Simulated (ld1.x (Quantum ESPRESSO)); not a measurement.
# Pseudopotential generation for As: PAW, PBE, part 2 of 2

Do these settings give a usable potential? It is generated, then checked for transferability, scattering, ghosts and hardness.

ld1.x (Quantum ESPRESSO) 7.5; PBE, scalar-relativistic. The steps go on from the part before.

## 3. Configuration tests

File As.test.in:

```
 &input
   title='As', zed=33., rel=1, dft='PBE', iswitch=2,
   config='[Ar] 3d10 4s2 4p3'
 /
 &test
   file_pseudo='As.UPF', nconf=8,
   configts(1)='3s2 3p6 3d10 4s2 4p3',
   configts(2)='3s2 3p6 3d10 4s2 4p2',
   configts(3)='3s2 3p6 3d10 4s2 4p1',
   configts(4)='3s2 3p6 3d10 4s2 4p0',
   configts(5)='3s2 3p6 3d10 4s2 4p3.3',
   configts(6)='3s2 3p6 3d10 4s1 4p4',
   configts(7)='3s1 3p6 3d10 4s2 4p3',
   configts(8)='3s2 3p6 3d10 4s1 4p0'
 /
```

Launch:

```
$ ld1.x < As.test.in > As.test.out
```

As.test.out, the pseudopotential blocks:

```text
     ---------------------- Testing the pseudopotential ----------------------

     As
     scalar relativistic calculation

     atomic number is 33.00   valence charge is 23.00
     dft =SLA  PW   PBX  PBC   lsd =0 sic =0 latt =0  beta=0.20 tr2=1.0E-14
     mesh =1209 r(mesh) =  99.83237 xmin = -7.00 dx = 0.01250

     n l     nl             e AE (Ry)        e PS (Ry)    De AE-PS (Ry)
     1 0     3S   1( 2.00)      -13.98721      -13.98745        0.00024
     2 1     3P   1( 6.00)       -9.82512       -9.82537        0.00025
     3 2     3D   1(10.00)       -2.98741       -2.98771        0.00031
     2 0     4S   1( 2.00)       -1.06528       -1.06528       -0.00001
     3 1     4P   1( 3.00)       -0.38182       -0.38178       -0.00003

     eps = 3.3E-15  iter = 11

     Etot =   -4521.616832 Ry,   -2260.808416 Ha,  -61519.731037 eV
     Etotps =  -771.212480 Ry,    -385.606240 Ha,  -10492.880339 eV

     Ekin =     728.427177 Ry,     364.213588 Ha,    9910.756632 eV
     Encl =   -1892.970440 Ry,    -946.485220 Ha,  -25755.174900 eV
     Ehrt =     560.546875 Ry,     280.273438 Ha,    7626.628769 eV
     Ecxc =    -167.216092 Ry,     -83.608046 Ha,   -2275.090839 eV
     (Ecc =      -0.853791 Ry,      -0.426895 Ha,     -11.616416 eV)

     ---------------------- End of pseudopotential test ----------------------

     ---------------------- Testing the pseudopotential ----------------------

     As
     scalar relativistic calculation

     atomic number is 33.00   valence charge is 23.00
     dft =SLA  PW   PBX  PBC   lsd =0 sic =0 latt =0  beta=0.20 tr2=1.0E-14
     mesh =1209 r(mesh) =  99.83237 xmin = -7.00 dx = 0.01250

     n l     nl             e AE (Ry)        e PS (Ry)    De AE-PS (Ry)
     1 0     3S   1( 2.00)      -14.70548      -14.70569        0.00020
     2 1     3P   1( 6.00)      -10.54334      -10.54360        0.00026
     3 2     3D   1(10.00)       -3.70427       -3.70456        0.00029
     2 0     4S   1( 2.00)       -1.71657       -1.71654       -0.00002
     3 1     4P   1( 2.00)       -0.98044       -0.98039       -0.00005

     eps = 8.6E-15  iter =  9

     Etot =   -4520.944389 Ry,   -2260.472195 Ha,  -61510.581986 eV
     Etotps =  -770.539983 Ry,    -385.269992 Ha,  -10483.730552 eV
     dEtot_ae =       0.672443 Ry
     dEtot_ps =       0.672497 Ry,   Delta E=      -0.000054 Ry

     Ekin =     727.759049 Ry,     363.879524 Ha,    9901.666287 eV
     Encl =   -1876.281925 Ry,    -938.140963 Ha,  -25528.116084 eV
     Ehrt =     544.682640 Ry,     272.341320 Ha,    7410.784846 eV
     Ecxc =    -166.699747 Ry,     -83.349874 Ha,   -2268.065602 eV
     (Ecc =      -0.853791 Ry,      -0.426895 Ha,     -11.616416 eV)

     ---------------------- End of pseudopotential test ----------------------

     ---------------------- Testing the pseudopotential ----------------------

     As
     scalar relativistic calculation

     atomic number is 33.00   valence charge is 23.00
     dft =SLA  PW   PBX  PBC   lsd =0 sic =0 latt =0  beta=0.20 tr2=1.0E-14
     mesh =1209 r(mesh) =  99.83237 xmin = -7.00 dx = 0.01250

     n l     nl             e AE (Ry)        e PS (Ry)    De AE-PS (Ry)
     1 0     3S   1( 2.00)      -15.55695      -15.55713        0.00017
     2 1     3P   1( 6.00)      -11.39456      -11.39488        0.00032
     3 2     3D   1(10.00)       -4.55237       -4.55268        0.00030
     2 0     4S   1( 2.00)       -2.45831       -2.45827       -0.00004
     3 1     4P   1( 1.00)       -1.66610       -1.66603       -0.00007

     eps = 3.0E-15  iter = 10

     Etot =   -4519.627442 Ry,   -2259.813721 Ha,  -61492.664003 eV
     Etotps =  -769.222915 Ry,    -384.611457 Ha,  -10465.810924 eV
     dEtot_ae =       1.989390 Ry
     dEtot_ps =       1.989565 Ry,   Delta E=      -0.000175 Ry

     Ekin =     726.409799 Ry,     363.204899 Ha,    9883.308803 eV
     Encl =   -1856.236426 Ry,    -928.118213 Ha,  -25255.383170 eV
     Ehrt =     526.697516 Ry,     263.348758 Ha,    7166.084766 eV
     Ecxc =    -166.093804 Ry,     -83.046902 Ha,   -2259.821323 eV
     (Ecc =      -0.853791 Ry,      -0.426895 Ha,     -11.616416 eV)

     ---------------------- End of pseudopotential test ----------------------

     ---------------------- Testing the pseudopotential ----------------------

     As
     scalar relativistic calculation

     atomic number is 33.00   valence charge is 23.00
     dft =SLA  PW   PBX  PBC   lsd =0 sic =0 latt =0  beta=0.20 tr2=1.0E-14
     mesh =1209 r(mesh) =  99.83237 xmin = -7.00 dx = 0.01250

     n l     nl             e AE (Ry)        e PS (Ry)    De AE-PS (Ry)
     1 0     3S   1( 2.00)      -16.51665      -16.51679        0.00014
     2 1     3P   1( 6.00)      -12.35369      -12.35415        0.00046
     3 2     3D   1(10.00)       -5.50623       -5.50657        0.00034
     2 0     4S   1( 2.00)       -3.26556       -3.26551       -0.00005
     3 1     4P   1( 0.00)       -2.41608       -2.41598       -0.00009

     eps = 3.9E-15  iter = 11

     Etot =   -4517.591313 Ry,   -2258.795657 Ha,  -61464.961066 eV
     Etotps =  -767.186585 Ry,    -383.593292 Ha,  -10438.105239 eV
     dEtot_ae =       4.025519 Ry
     dEtot_ps =       4.025896 Ry,   Delta E=      -0.000377 Ry

     Ekin =     724.297245 Ry,     362.148623 Ha,    9854.566048 eV
     Encl =   -1833.343041 Ry,    -916.671520 Ha,  -24943.902805 eV
     Ehrt =     507.297812 Ry,     253.648906 Ha,    6902.138346 eV
     Ecxc =    -165.438600 Ry,     -82.719300 Ha,   -2250.906828 eV
     (Ecc =      -0.853791 Ry,      -0.426895 Ha,     -11.616416 eV)

     ---------------------- End of pseudopotential test ----------------------

     ---------------------- Testing the pseudopotential ----------------------

     As
     scalar relativistic calculation

     atomic number is 33.00   valence charge is 23.00
     dft =SLA  PW   PBX  PBC   lsd =0 sic =0 latt =0  beta=0.20 tr2=1.0E-14
     mesh =1209 r(mesh) =  99.83237 xmin = -7.00 dx = 0.01250

     n l     nl             e AE (Ry)        e PS (Ry)    De AE-PS (Ry)
     1 0     3S   1( 2.00)      -13.80452      -13.80477        0.00025
     2 1     3P   1( 6.00)       -9.64243       -9.64268        0.00025
     3 2     3D   1(10.00)       -2.80484       -2.80516        0.00031
     2 0     4S   1( 2.00)       -0.89417       -0.89416       -0.00000
     3 1     4P   1( 3.30)       -0.22500       -0.22497       -0.00003

     eps = 3.4E-15  iter = 11

     Etot =   -4521.707525 Ry,   -2260.853762 Ha,  -61520.964971 eV
     Etotps =  -771.303180 Ry,    -385.651590 Ha,  -10494.114370 eV
     dEtot_ae =      -0.090693 Ry
     dEtot_ps =      -0.090700 Ry,   Delta E=       0.000007 Ry

     Ekin =     728.511185 Ry,     364.255593 Ha,    9911.899624 eV
     Encl =   -1897.178920 Ry,    -948.589460 Ha,  -25812.434190 eV
     Ehrt =     564.709461 Ry,     282.354730 Ha,    7683.263628 eV
     Ecxc =    -167.344906 Ry,     -83.672453 Ha,   -2276.843432 eV
     (Ecc =      -0.853791 Ry,      -0.426895 Ha,     -11.616416 eV)

     ---------------------- End of pseudopotential test ----------------------

     ---------------------- Testing the pseudopotential ----------------------

     As
     scalar relativistic calculation

     atomic number is 33.00   valence charge is 23.00
     dft =SLA  PW   PBX  PBC   lsd =0 sic =0 latt =0  beta=0.20 tr2=1.0E-14
     mesh =1209 r(mesh) =  99.83237 xmin = -7.00 dx = 0.01250

     n l     nl             e AE (Ry)        e PS (Ry)    De AE-PS (Ry)
     1 0     3S   1( 2.00)      -14.11229      -14.11256        0.00027
     2 1     3P   1( 6.00)       -9.94968       -9.94999        0.00032
     3 2     3D   1(10.00)       -3.10880       -3.10918        0.00038
     2 0     4S   1( 1.00)       -1.12970       -1.12970       -0.00000
     3 1     4P   1( 4.00)       -0.42908       -0.42905       -0.00003

     eps = 2.7E-15  iter = 11

     Etot =   -4520.924689 Ry,   -2260.462344 Ha,  -61510.313946 eV
     Etotps =  -770.520261 Ry,    -385.260131 Ha,  -10483.462218 eV
     dEtot_ae =       0.692143 Ry
     dEtot_ps =       0.692219 Ry,   Delta E=      -0.000076 Ry

     Ekin =     727.655188 Ry,     363.827594 Ha,    9900.253187 eV
     Encl =   -1889.110493 Ry,    -944.555247 Ha,  -25702.657647 eV
     Ehrt =     558.036404 Ry,     279.018202 Ha,    7592.472059 eV
     Ecxc =    -167.101359 Ry,     -83.550680 Ha,   -2273.529816 eV
     (Ecc =      -0.853791 Ry,      -0.426895 Ha,     -11.616416 eV)

     ---------------------- End of pseudopotential test ----------------------

     ---------------------- Testing the pseudopotential ----------------------

     As
     scalar relativistic calculation

     atomic number is 33.00   valence charge is 23.00
     dft =SLA  PW   PBX  PBC   lsd =0 sic =0 latt =0  beta=0.20 tr2=1.0E-14
     mesh =1209 r(mesh) =  99.83237 xmin = -7.00 dx = 0.01250

     n l     nl             e AE (Ry)        e PS (Ry)    De AE-PS (Ry)
     1 0     3S   1( 1.00)      -15.64535      -15.64304       -0.00230
     2 1     3P   1( 6.00)      -11.46602      -11.46417       -0.00185
     3 2     3D   1(10.00)       -4.57823       -4.57561       -0.00262
     2 0     4S   1( 2.00)       -1.92780       -1.92769       -0.00011
     3 1     4P   1( 3.00)       -1.12070       -1.12060       -0.00010

     eps = 2.9E-16  iter = 14

     Etot =   -4506.823705 Ry,   -2253.411853 Ha,  -61318.460290 eV
     Etotps =  -756.416332 Ry,    -378.208166 Ha,  -10291.568483 eV
     dEtot_ae =      14.793127 Ry
     dEtot_ps =      14.796149 Ry,   Delta E=      -0.003021 Ry

     Ekin =     712.373724 Ry,     356.186862 Ha,    9692.338275 eV
     Encl =   -1831.577257 Ry,    -915.788628 Ha,  -24919.878085 eV
     Ehrt =     527.817492 Ry,     263.908746 Ha,    7181.322817 eV
     Ecxc =    -165.030291 Ry,     -82.515145 Ha,   -2245.351489 eV
     (Ecc =      -0.853791 Ry,      -0.426895 Ha,     -11.616416 eV)

     ---------------------- End of pseudopotential test ----------------------

     ---------------------- Testing the pseudopotential ----------------------

     As
     scalar relativistic calculation

     atomic number is 33.00   valence charge is 23.00
     dft =SLA  PW   PBX  PBC   lsd =0 sic =0 latt =0  beta=0.20 tr2=1.0E-14
     mesh =1209 r(mesh) =  99.83237 xmin = -7.00 dx = 0.01250

     n l     nl             e AE (Ry)        e PS (Ry)    De AE-PS (Ry)
     1 0     3S   1( 2.00)      -17.68218      -17.68228        0.00010
     2 1     3P   1( 6.00)      -13.51742      -13.51800        0.00059
     3 2     3D   1(10.00)       -6.65894       -6.65930        0.00036
     2 0     4S   1( 1.00)       -4.18762       -4.18757       -0.00005
     3 1     4P   1( 0.00)       -3.27438       -3.27427       -0.00011

     eps = 2.7E-15  iter = 11

     Etot =   -4513.868824 Ry,   -2256.934412 Ha,  -61414.314022 eV
     Etotps =  -763.463745 Ry,    -381.731873 Ha,  -10387.453429 eV
     dEtot_ae =       7.748008 Ry
     dEtot_ps =       7.748735 Ry,   Delta E=      -0.000727 Ry

     Ekin =     720.389683 Ry,     360.194841 Ha,    9801.400950 eV
     Encl =   -1804.054965 Ry,    -902.027483 Ha,  -24545.418233 eV
     Ehrt =     484.837370 Ry,     242.418685 Ha,    6596.548478 eV
     Ecxc =    -164.635833 Ry,     -82.317917 Ha,   -2239.984624 eV
     (Ecc =      -0.853791 Ry,      -0.426895 Ha,     -11.616416 eV)

     ---------------------- End of pseudopotential test ----------------------
```

Excitation and ionisation energies from 3s2 3p6 3d10 4s2 4p3, with the error of the potential.

```csv
valence configuration,charge,ΔE all-electron (eV),error AE − PS (meV)
3s2 3p6 3d10 4s2 4p2,+1,9.149,-0.7
3s2 3p6 3d10 4s2 4p1,+2,27.067,-2.4
3s2 3p6 3d10 4s2 4p0,+3,54.770,-5.1
3s2 3p6 3d10 4s2 4p3.3,-0.3,-1.234,+0.1
3s2 3p6 3d10 4s1 4p4,0,9.417,-1.0
3s1 3p6 3d10 4s2 4p3,+1,201.271,-41
3s2 3p6 3d10 4s1 4p0,+4,105.417,-9.9
```

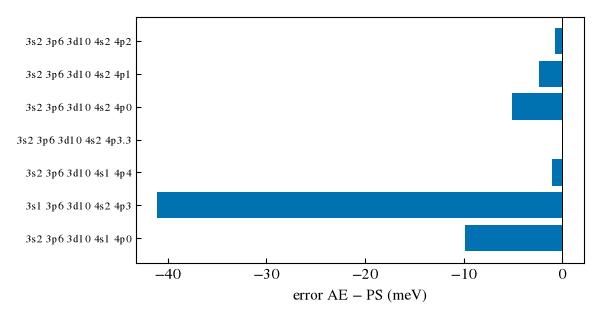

Error of the potential in each test configuration.

## 4. Does it scatter like the atom?

Taken from the files of the generation run. The phase is arctan(r·u′/u) with u = r·R, unwrapped, with energies in Ry. A pole is an energy at which the radial function vanishes at the test radius. The pseudo phase is shifted by a multiple of π to meet the all-electron one at the reference energy. Levels narrower than the energy grid can be missing from the poles. Left out: p, where the overlap operator is not positive , so their phases aren't trusted. The last column is the largest difference on the grid between −1 and +1 Ry.

| channel | radius (bohr) | reference (Ry) | poles AE | poles PS | window around the reference with phases within 0.05 rad (Ry) | largest difference near zero (rad) |
| --- | --- | --- | --- | --- | --- | --- |
| s | 1.10 | -1.07 | -12.75 | -12.75 | the whole range | 0.000 |
| d | 1.10 | -2.99 | -1.15 | -1.15 | the whole range | 0.002 |

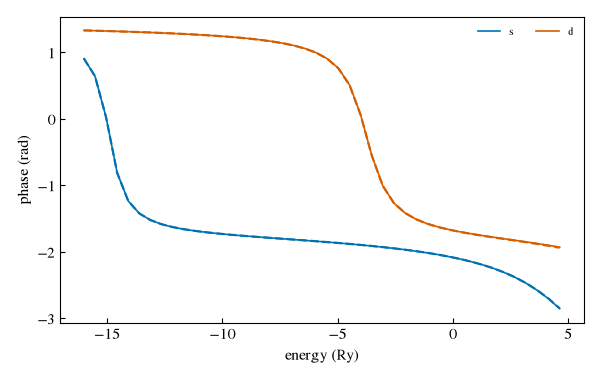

All-electron (solid) and pseudo (dashed) phases against energy.

## 5. Cutoff and ghost test in a Bessel basis

This step uses the generator's waves and projectors in a separate script. Basis: spherical Bessel functions vanishing at 20 bohr, q² up to the cutoff; potential fixed at the reference.

No cutoffs are read. The overlap operator is not positive in p (lowest eigenvalue -0.268), so the test is not defined there. The ghost test is not conclusive.

## 6. Summary of results

This closing draws on all 2 parts.

```
                                                quantity                              value
                                                 cutoffs                     not determined
                                            bound ghosts                     not determined
                            largest test error (AE − PS)  -41 meV, for 3s1 3p6 3d10 4s2 4p3
largest phase difference near zero energy, channels read                          0.002 rad
         lowest eigenvalue of the overlap (Bessel basis)                         -0.268 (p)
```

In words: The overlap operator is not positive definite in p, so a plane-wave run would break down once the basis is large enough. By total energies transferability is fair: the largest error is 41 meV on 201.3 eV, for 3s1 3p6 3d10 4s2 4p3. That test lies far up in energy; among those under 40 eV, nearer to bonding, the largest error is 2.4 meV. No cutoffs are read. Ghosts could not be judged. Near zero energy the phases of the channels with partial waves that could be evaluated agree within 0.002 rad. These are tests on the free atom; a crystal test is still owed.

Cost: the calculation behind this took 2.1 s on one thread of Arm Neoverse V1. The machine was shared with other jobs.
